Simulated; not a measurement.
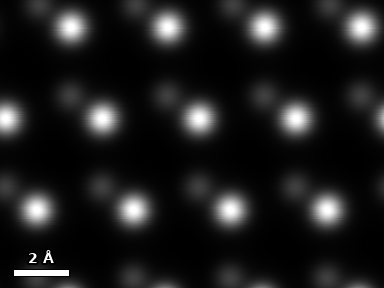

HAADF-like image of HfGe. Simulated incoherent Z contrast: every atom adds Z^1.8 spread by a probe of 0.89 Å full width; channelling and multiple scattering are left out. The probe carries 25 % of its weight in a tail 2.5 times as wide. A slight drift was added.

> Measure the repeat of the pattern.

The pattern repeats on a centred rectangular net of 4.1 × 5.8 Å.

> What is the plane group of the image?

cm: mirror lines alternating with glide lines on a centred net, no rotation.

> How many columns does the smallest repeating cell hold, and how many levels of brightness?

2 columns in the primitive cell of 11.8 Å², with 2 levels of brightness (about 100, 25 % of the brightest, counted from the darkest point).

The crystal is HfGe (F-43m, No. 216) seen along [110]. Structure used: coordinates from a relaxation (final pressure about 14 GPa) with DFT PBE, scalar-relativistic, plane waves, PAW; the starting structure was generated, so it need not be a known form of this composition.

The PBE cell relaxation behind this (2 atoms in its input) took 38 s of wall time on one thread (processor not recorded). The program was a development build.
